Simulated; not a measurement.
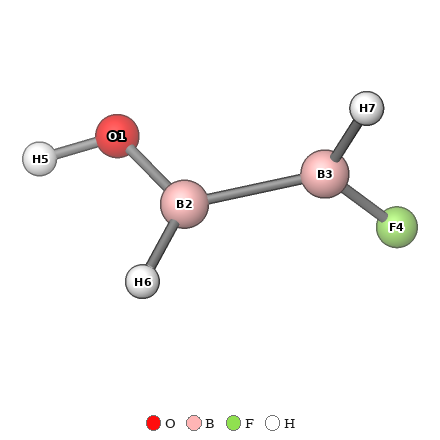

The system is B2FH3O, SMILES OBBF; the picture shows the reference structure. First axis: dihedral H5–O1–B2–B3. Second axis: dihedral O1–B2–B3–F4. Nothing is relaxed (all other coordinates rigid). Grid: 10 × 10 points. Energies: kcal/mol, counted from the relaxed molecule at the same level. Energies and slopes of some neighbouring points disagree (a jump in structure or state, or too coarse a mesh). Level of theory: RHF-MP2, frozen core/def2-TZVP.

Its coordinates:

```yaml
atoms:
  - { symbol: O, position_ang: [-0.1807, 0.9121, -1.2348] }
  - { symbol: B, position_ang: [0.1407, 0.5232, 0.0328] }
  - { symbol: B, position_ang: [-0.0669, -1.1244, 0.4547] }
  - { symbol: F, position_ang: [-1.1775, -1.5151, 1.0873] }
  - { symbol: H, position_ang: [-0.0261, 1.8528, -1.3868] }
  - { symbol: H, position_ang: [0.5749, 1.3446, 0.7969] }
  - { symbol: H, position_ang: [0.7356, -1.9933, 0.2499] }
```

Range: dihedral H5–O1–B2–B3 from −180 to 144°; dihedral O1–B2–B3–F4 from −180 to 144°.

What landscape does the calculation give?

Answer. The lowest grid point is at dihedral H5–O1–B2–B3 = −180°, dihedral O1–B2–B3–F4 = −108°, 0.048 kcal/mol from the relaxed molecule at the same level. Some other grid points that lie below all their computed neighbours, which need not make them true minima: dihedral H5–O1–B2–B3 = −180°, dihedral O1–B2–B3–F4 = 108° (0.09 kcal/mol higher); dihedral H5–O1–B2–B3 = 0°, dihedral O1–B2–B3–F4 = 0° (1.3 kcal/mol higher); dihedral H5–O1–B2–B3 = 0°, dihedral O1–B2–B3–F4 = −180° (1.8 kcal/mol higher). The highest grid point, dihedral H5–O1–B2–B3 = −72°, dihedral O1–B2–B3–F4 = 0°, lies 17.7 kcal/mol above the lowest.

| dihedral O1–B2–B3–F4 ↓, dihedral H5–O1–B2–B3 → | −180 | −144 | −108 | −72 | −36 | 0 | 36 | 72 | 108 | 144 |
| --- | --- | --- | --- | --- | --- | --- | --- | --- | --- | --- |
| 144 | 0.7 | 5.6 | 15.9 | 17.1 | 7.7 | 1.9 | 6.4 | 16.3 | 16.6 | 6.4 |
| 108 | 0.1 | 5.0 | 14.9 | 15.9 | 7.2 | 2.1 | 6.4 | 15.5 | 15.4 | 5.6 |
| 72 | 0.3 | 5.4 | 15.2 | 15.5 | 6.5 | 2.1 | 7.0 | 15.9 | 15.3 | 5.4 |
| 36 | 1.2 | 6.5 | 16.6 | 16.6 | 6.4 | 1.7 | 7.4 | 17.1 | 16.6 | 6.4 |
| 0 | 1.7 | 7.0 | 17.4 | 17.8 | 7.3 | 1.4 | 6.9 | 17.5 | 17.5 | 7.2 |
| −36 | 1.2 | 6.2 | 16.5 | 17.5 | 7.8 | 1.7 | 6.2 | 16.3 | 16.8 | 6.8 |
| −72 | 0.2 | 5.2 | 15.2 | 16.3 | 7.4 | 2.1 | 6.2 | 15.3 | 15.4 | 5.7 |
| −108 | 0.0 | 5.2 | 15.2 | 15.8 | 6.8 | 2.2 | 6.8 | 15.6 | 15.1 | 5.3 |
| −144 | 0.6 | 6.0 | 16.3 | 16.6 | 6.9 | 1.9 | 7.3 | 16.7 | 16.1 | 5.9 |
| −180 | 1.1 | 6.3 | 16.8 | 17.5 | 7.5 | 1.8 | 7.1 | 17.2 | 17.1 | 6.7 |

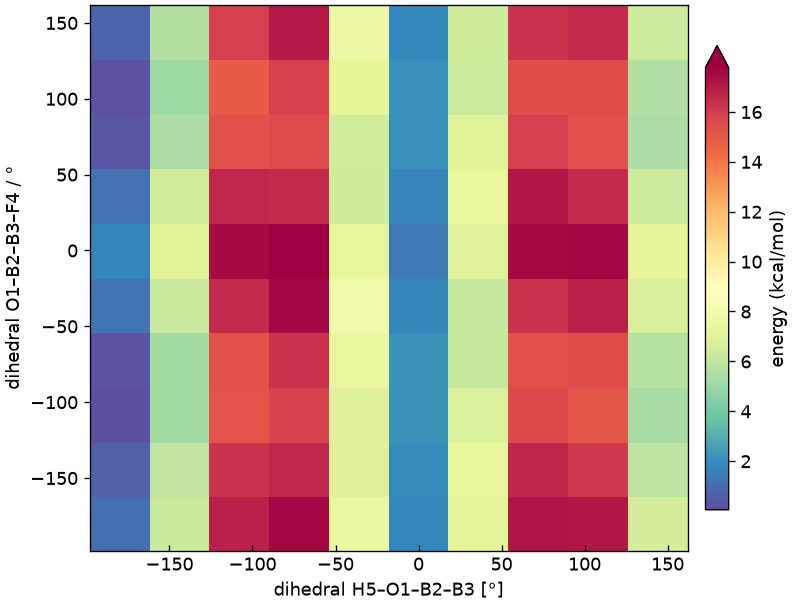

The picture shows one coloured cell a grid point, one colour for all values above the top of the scale.

Time for the 100 points that were run: 11 min on 1 thread of Arm Neoverse V1 (shared host).
